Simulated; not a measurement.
```
atom    x (Å)    y (Å)    z (Å)
  Si  -1.8390   0.4987   1.1064
   C   1.0843  -0.8718   0.1136
   C   1.1449  -0.2327  -1.2616
   N  -1.8630   1.6502   0.0059
   H   1.1095  -0.1174   0.9064
   H  -1.2997   0.5258   2.4948
   H  -2.4614  -0.7972   0.7700
   H   1.9265  -1.5457   0.2898
   H   0.1740  -1.4688   0.2367
   H   0.2977   0.4384  -1.4214
   H   1.1267  -0.9892  -2.0495
   H   2.0608   0.3498  -1.3846
   H  -1.4614   2.5598   0.1935
```

The product side of a reaction path; geometry: PBE0-D4/def2-TZVP.

The calculation used RKS PBE0-D4/def2-TZVPP.

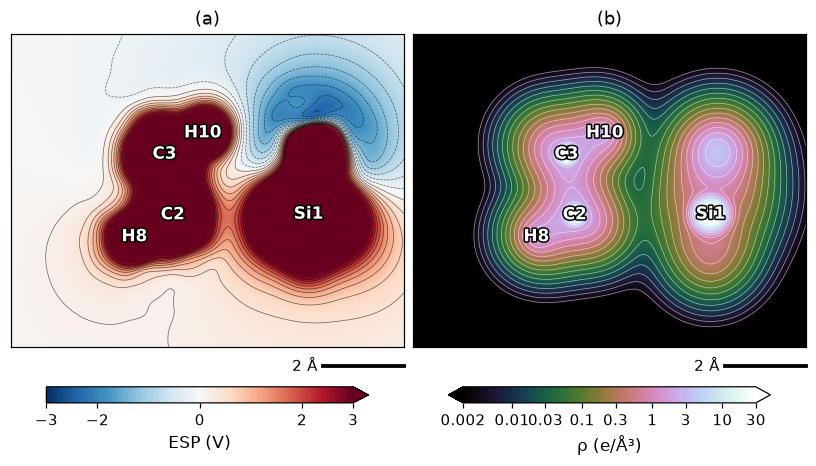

H$_{3}$NSi···C$_{2}$H$_{6}$. (a) electrostatic potential; (b) total electron density on the plane of atoms C3, C2 and H8.

Interpret the plot.

Answer.
- Atoms in the plane: Si, C and H.
- C2···Si1 (3.38 Å): the density falls to about 0.05 e/Å³ on the way.
- C–C (1.52 Å): the density is about 1.7 e/Å³ at the midpoint.
- C–H (1.09 Å): ρ at the midpoint is about 2 e/Å³.
- Outside the dense part of the complex the potential is most negative (−2.4 V) near N4, which lies off the plane.

The PBE0-D4/def2-TZVPP run behind this (13 atoms in its input) needed 2.5 s on 4 threads of Arm Neoverse V2. Command: `dft run in.yaml --threads 4 --pin off --events-out ev --progress --plain --max-ram 9574MiB`. The host was shared, so the time is rough. The program was a development build.
